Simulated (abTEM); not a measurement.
# Diffracted beams against thickness: BaOsO₃ along [001]

BaOsO₃, cubic, space group Pm3̄m (No. 221), with a = 4.037 Å. A parallel beam of 100 keV electrons enters along [001]; the intensities behind ever thicker crystals come from a multislice simulation (abTEM), averaged over 3 snapshots of vibrating atoms. Each diffracted beam stands for itself alone; its equivalents by symmetry are as strong.

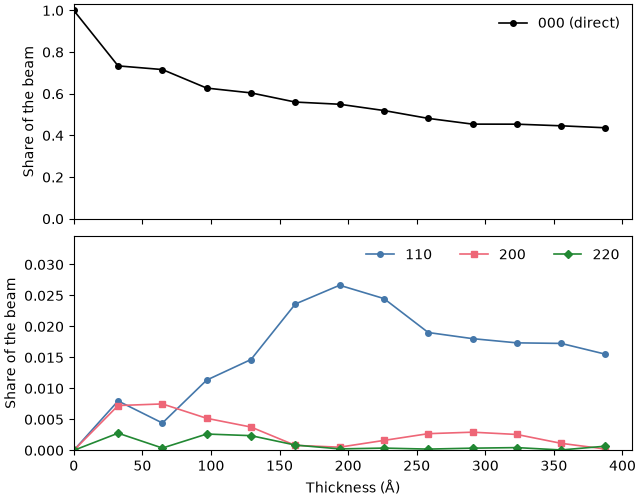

The direct beam weakens to 44 % at 388 Å without turning back within this range. The strongest diffracted beam, 110, reaches 2.7 % at 194 Å. The points lie 32 Å apart, so quicker swings would not show. The structure is taken as given: this run doesn't tell whether it is the form that the compound takes at room conditions.

Measured cost: 25 s on 1 thread of Arm Neoverse V2, shared host (abTEM, diffraction pattern, BaOsO3).
